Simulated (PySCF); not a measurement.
BSi4H11: geometry relaxation

System: BSi4H11, SMILES B[Si]([SiH3])([SiH3])[SiH3].
Method: PBE0-D3(BJ)/def2-SVP geometry optimisation, gas phase (PySCF 2.14.0).

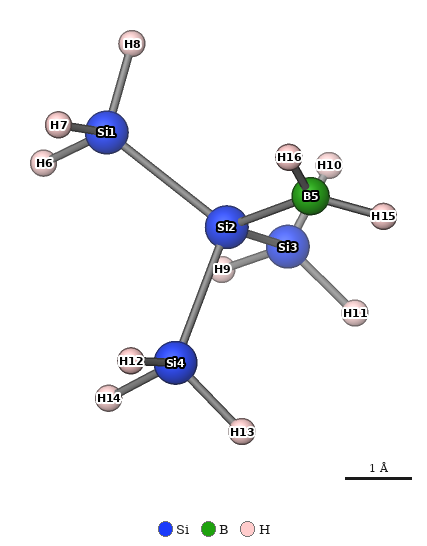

*The structure as given in the input (ball-and-stick view, seen at a tilt; atoms are numbered from 1 in the order of the input).*

Bond lengths as drawn: B–H 1.16 to 1.17 Å, B–Si 1.95 Å, H–Si 1.44 to 1.51 Å and Si–Si 2.33 to 2.35 Å.

## Input
```
{"job": {"xc": "PBE0", "basis": "def2-SVP", "d3": "d3bj", "grid": 2, "kind": "geom", "shake": 0.01}, "charge": 0, "multiplicity": 1}
Si    -0.019436    -0.070358     2.292476
Si     0.310903    -0.050706    -0.031640
Si    -0.035365     2.116471    -0.876006
Si    -1.311521    -1.418698    -0.987962
B      1.983982    -0.882086    -0.594954
H     -1.349957     0.522367     2.637453
H      0.011525    -1.386773     2.879991
H      0.973069     0.752907     3.009307
H     -1.299225     2.686052    -0.416408
H      1.013559     3.060116    -0.415111
H     -0.022454     2.174603    -2.322794
H     -1.275791    -2.804218    -0.503196
H     -1.288179    -1.477008    -2.454707
H     -2.701901    -0.925411    -0.657081
H      2.505757    -0.601556    -1.593120
H      2.493581    -1.707019     0.055898
```

The first line tells a small driver script what to run in PySCF; the rest is the geometry in Å.

Machine: 1 CPU thread, shared host.

Command:
```bash
OMP_NUM_THREADS=1 python <driver script> task.json out
```

## What the program printed
```
step   0  E = -1188.47660875  max force = 0.021905
step   1  E = -1188.48457869  max force = 0.004632
step   2  E = -1188.48476220  max force = 0.000910
step   3  E = -1188.48479685  max force = 0.000394
step   4  E = -1188.48480679  max force = 0.000562
step   5  E = -1188.48482157  max force = 0.000822
step   6  E = -1188.48482900  max force = 0.000575
step   7  E = -1188.48483356  max force = 0.000154
optimisation converged
```

## Trajectory as extended XYZ (Å, eV, eV/Å), 7 of the 8 frames kept, from step=0 to step=7
```
16
Properties=species:S:1:pos:R:3:forces:R:3 step=0 energy=-32340.09578
Si   -0.0194   -0.0704    2.2925   -0.5038   0.8406  -0.2797
Si    0.3109   -0.0507   -0.0316   -0.3024   0.4885   0.2814
Si   -0.0354    2.1165   -0.8760    0.3704  -0.0981   0.6014
Si   -1.3115   -1.4187   -0.9880   -0.9603   0.1933   0.1755
B     1.9840   -0.8821   -0.5949   -0.2737   0.1635   0.2936
H    -1.3500    0.5224    2.6374   -0.0584   0.0108  -0.1141
H     0.0115   -1.3868    2.8800    0.0831  -1.0685   0.2707
H     0.9731    0.7529    3.0093    0.3833   0.2357   0.0467
H    -1.2992    2.6860   -0.4164   -0.6643   0.1237   0.2502
H     1.0136    3.0601   -0.4151    0.2714   0.0307   0.1598
H    -0.0225    2.1746   -2.3228    0.0021  -0.1456  -0.9671
H    -1.2758   -2.8042   -0.5032    0.2135  -0.4782   0.2550
H    -1.2882   -1.4770   -2.4547    0.2630   0.0798  -0.5406
H    -2.7019   -0.9254   -0.6571    0.2778   0.0878   0.0826
H     2.5058   -0.6016   -1.5931    0.4970   0.3226  -1.1264
H     2.4936   -1.7070    0.0559    0.4012  -0.7866   0.6111
16
Properties=species:S:1:pos:R:3:forces:R:3 step=1 energy=-32340.31265
Si   -0.0391   -0.0447    2.2516    0.1361   0.0562  -0.0418
Si    0.3589   -0.0518   -0.0588   -0.1081   0.0619   0.0444
Si   -0.0024    2.0880   -0.9444   -0.0147  -0.0209   0.0536
Si   -1.3187   -1.4369   -0.9659    0.2382  -0.0296  -0.0848
B     2.0540   -0.9233   -0.6375    0.0593  -0.0646   0.0191
H    -1.3830    0.5334    2.5563   -0.0193   0.0055  -0.0127
H     0.0240   -1.4400    2.7776   -0.0016  -0.0496   0.0470
H     1.0065    0.7833    2.9341   -0.0483  -0.0267   0.0357
H    -1.3273    2.6135   -0.4853    0.0259   0.0012  -0.0105
H     1.0724    3.0157   -0.4699   -0.0259   0.0209  -0.0267
H     0.0093    2.0466   -2.4378    0.0141   0.0100  -0.0316
H    -1.1824   -2.8302   -0.4364   -0.0330   0.0248  -0.0254
H    -1.1814   -1.4540   -2.4566   -0.0706  -0.0420   0.0264
H    -2.6503   -0.8901   -0.5903   -0.1261   0.0358   0.0204
H     2.5751   -0.6403   -1.6900   -0.0155   0.0173  -0.0174
H     2.5598   -1.7967    0.0278   -0.0106  -0.0002   0.0042
16
Properties=species:S:1:pos:R:3:forces:R:3 step=2 energy=-32340.31764
Si   -0.0297   -0.0467    2.2569    0.0405  -0.0053  -0.0190
Si    0.3621   -0.0488   -0.0558   -0.0468   0.0323   0.0414
Si   -0.0017    2.0896   -0.9468   -0.0008  -0.0174   0.0076
Si   -1.3132   -1.4343   -0.9713    0.0435   0.0294  -0.0104
B     2.0584   -0.9256   -0.6329    0.0097  -0.0218  -0.0129
H    -1.3784    0.5280    2.5522   -0.0081  -0.0001  -0.0060
H     0.0291   -1.4438    2.7878    0.0007  -0.0018   0.0086
H     1.0021    0.7800    2.9578   -0.0107  -0.0055   0.0143
H    -1.3277    2.6138   -0.4942   -0.0003  -0.0011  -0.0018
H     1.0644    3.0297   -0.4798   -0.0062   0.0131  -0.0090
H     0.0142    2.0448   -2.4418    0.0088  -0.0018  -0.0037
H    -1.1884   -2.8270   -0.4430   -0.0100  -0.0052  -0.0011
H    -1.1975   -1.4639   -2.4618   -0.0241  -0.0131   0.0000
H    -2.6524   -0.8853   -0.5927    0.0060  -0.0046  -0.0060
H     2.5698   -0.6367   -1.6891    0.0054  -0.0038  -0.0022
H     2.5644   -1.8014    0.0291   -0.0077   0.0066   0.0002
16
Properties=species:S:1:pos:R:3:forces:R:3 step=4 energy=-32340.31886
Si   -0.0220   -0.0521    2.2620   -0.0131  -0.0117   0.0052
Si    0.3658   -0.0414   -0.0502    0.0289   0.0174   0.0110
Si   -0.0033    2.0911   -0.9516   -0.0023   0.0020  -0.0081
Si   -1.3069   -1.4237   -0.9718   -0.0178  -0.0034   0.0029
B     2.0586   -0.9269   -0.6309   -0.0108  -0.0035  -0.0091
H    -1.3762    0.5143    2.5512    0.0009  -0.0023   0.0013
H     0.0382   -1.4515    2.7882    0.0024   0.0026  -0.0053
H     0.9987    0.7733    2.9794    0.0024   0.0031  -0.0036
H    -1.3359    2.6083   -0.5108   -0.0028  -0.0022  -0.0027
H     1.0505    3.0492   -0.4934   -0.0014  -0.0003   0.0026
H     0.0213    2.0318   -2.4464    0.0024  -0.0043   0.0018
H    -1.1918   -2.8174   -0.4429    0.0024   0.0001   0.0018
H    -1.2067   -1.4609   -2.4630    0.0072   0.0034  -0.0012
H    -2.6445   -0.8718   -0.5915    0.0038   0.0007   0.0001
H     2.5729   -0.6455   -1.6878   -0.0010  -0.0008   0.0013
H     2.5571   -1.8042    0.0342   -0.0012  -0.0008   0.0019
16
Properties=species:S:1:pos:R:3:forces:R:3 step=5 energy=-32340.31926
Si   -0.0191   -0.0580    2.2671   -0.0175   0.0027   0.0071
Si    0.3706   -0.0331   -0.0437    0.0423   0.0126   0.0030
Si   -0.0045    2.0922   -0.9581   -0.0054   0.0042  -0.0062
Si   -1.3025   -1.4124   -0.9679   -0.0232  -0.0173   0.0006
B     2.0558   -0.9285   -0.6292   -0.0152  -0.0039  -0.0001
H    -1.3772    0.4987    2.5567    0.0022  -0.0019   0.0052
H     0.0479   -1.4606    2.7828    0.0022  -0.0040  -0.0032
H     0.9960    0.7677    2.9924    0.0007   0.0029  -0.0047
H    -1.3454    2.6013   -0.5327    0.0008  -0.0010  -0.0041
H     1.0373    3.0647   -0.5034   -0.0006  -0.0034   0.0059
H     0.0321    2.0158   -2.4517    0.0000   0.0002  -0.0008
H    -1.1918   -2.8064   -0.4380    0.0015   0.0043  -0.0009
H    -1.2019   -1.4506   -2.4592    0.0089   0.0042   0.0018
H    -2.6387   -0.8566   -0.5889   -0.0004   0.0006   0.0006
H     2.5687   -0.6529   -1.6882    0.0014  -0.0007  -0.0007
H     2.5482   -1.8089    0.0367    0.0022   0.0006  -0.0036
16
Properties=species:S:1:pos:R:3:forces:R:3 step=6 energy=-32340.31946
Si   -0.0181   -0.0612    2.2712   -0.0102   0.0087   0.0030
Si    0.3745   -0.0270   -0.0388    0.0296   0.0072   0.0019
Si   -0.0049    2.0931   -0.9631   -0.0042   0.0012  -0.0033
Si   -1.2999   -1.4052   -0.9644   -0.0113  -0.0158  -0.0008
B     2.0530   -0.9305   -0.6286   -0.0137  -0.0036   0.0029
H    -1.3788    0.4877    2.5631    0.0010  -0.0013   0.0047
H     0.0555   -1.4663    2.7786    0.0016  -0.0047  -0.0008
H     0.9932    0.7656    3.0004   -0.0012   0.0018  -0.0023
H    -1.3519    2.5965   -0.5503    0.0014  -0.0002  -0.0033
H     1.0281    3.0745   -0.5076   -0.0003  -0.0030   0.0058
H     0.0423    2.0062   -2.4558    0.0000   0.0032  -0.0014
H    -1.1918   -2.7991   -0.4338   -0.0001   0.0037  -0.0016
H    -1.1954   -1.4433   -2.4554    0.0049   0.0021   0.0019
H    -2.6356   -0.8469   -0.5878   -0.0035   0.0009   0.0006
H     2.5633   -0.6583   -1.6897    0.0030  -0.0017  -0.0014
H     2.5420   -1.8134    0.0365    0.0030   0.0014  -0.0058
16
Properties=species:S:1:pos:R:3:forces:R:3 step=7 energy=-32340.31959
Si   -0.0183   -0.0617    2.2742   -0.0002   0.0079  -0.0013
Si    0.3776   -0.0227   -0.0355    0.0071   0.0014   0.0013
Si   -0.0046    2.0941   -0.9663   -0.0011  -0.0017  -0.0004
Si   -1.2982   -1.4015   -0.9615    0.0020  -0.0059  -0.0004
B     2.0501   -0.9330   -0.6294   -0.0079  -0.0024   0.0018
H    -1.3810    0.4805    2.5688   -0.0003  -0.0008   0.0012
H     0.0616   -1.4686    2.7761    0.0008  -0.0020   0.0011
H     0.9901    0.7670    3.0053   -0.0019   0.0007   0.0004
H    -1.3562    2.5932   -0.5638    0.0005   0.0000  -0.0016
H     1.0218    3.0802   -0.5061   -0.0003  -0.0010   0.0038
H     0.0523    2.0028   -2.4585    0.0010   0.0039  -0.0007
H    -1.1917   -2.7950   -0.4301   -0.0010   0.0011  -0.0009
H    -1.1891   -1.4396   -2.4522   -0.0002  -0.0005   0.0008
H    -2.6340   -0.8415   -0.5878   -0.0023   0.0003  -0.0003
H     2.5577   -0.6636   -1.6925    0.0016  -0.0014  -0.0012
H     2.5375   -1.8181    0.0339    0.0023   0.0002  -0.0038
```

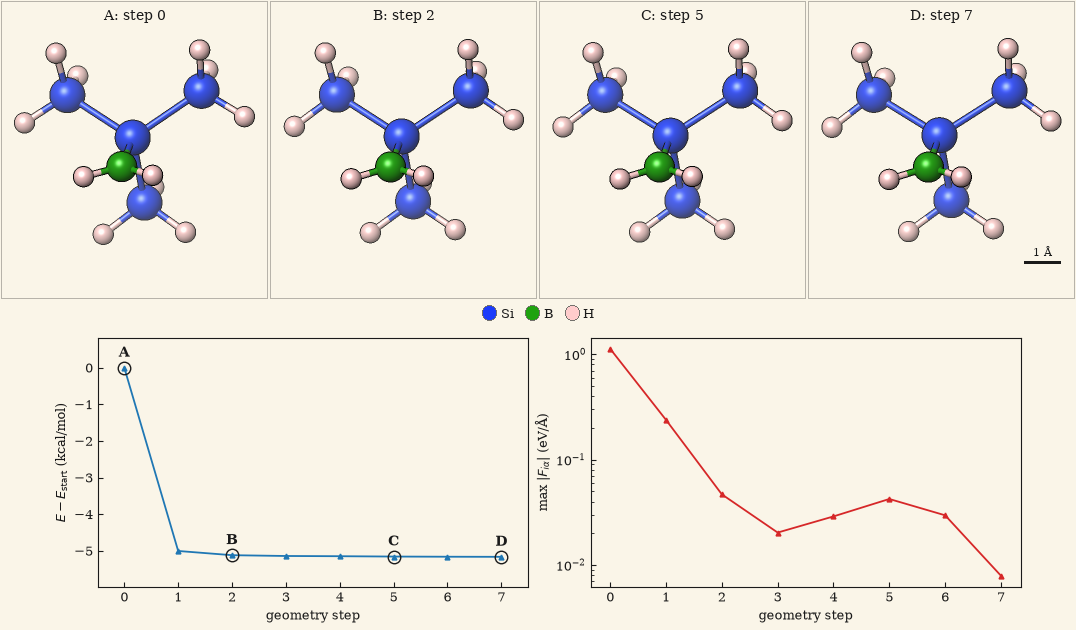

*Frames of the relaxation (ball-and-stick view, seen at a tilt) above the curves, on which the letters mark them (steps are counted from 0).*

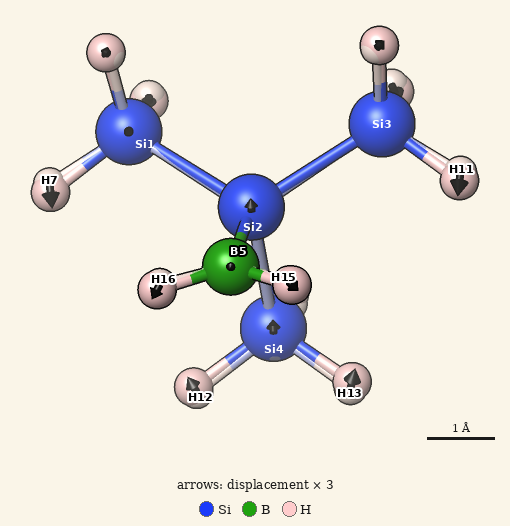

*Start (faint) and end (solid) with the displacements as black arrows, magnified 3 times (ball-and-stick view, seen at a tilt). The two geometries are laid on each other by the best rigid fit.*

The energy falls by 5.16 kcal/mol in 7 geometry steps. The largest force component goes from 1.1 to 0.0079 eV/Å. The largest move after the best rigid fit is that of H14, 0.16 Å. Largest moves by element: H 0.16 Å, Si 0.08 Å, B 0.03 Å. Among the contacts that change: Si1–H7 1.442 → 1.496 Å, Si3–H11 1.448 → 1.496 Å, B5–H15 1.161 → 1.208 Å, Si2–B5 1.951 → 1.995 Å. Among the angles that change: H13–Si4–H14 104.3° → 108.9°, Si2–Si1–H7 114.1° → 109.7°, Si2–Si4–H13 115.0° → 110.8°. (Atoms are counted from 1 in the order of the input.)

## Summary

| quantity | value |
| --- | --- |
| outcome | converged |
| total energy | −1188.484834 hartree |
| dipole moment | 0.26 D |
| point group | Cs |
| wall time | 82 s |
| peak memory | 0.75 GiB |

Hardware used: one thread of Arm Neoverse V2. The machine was shared with other jobs.
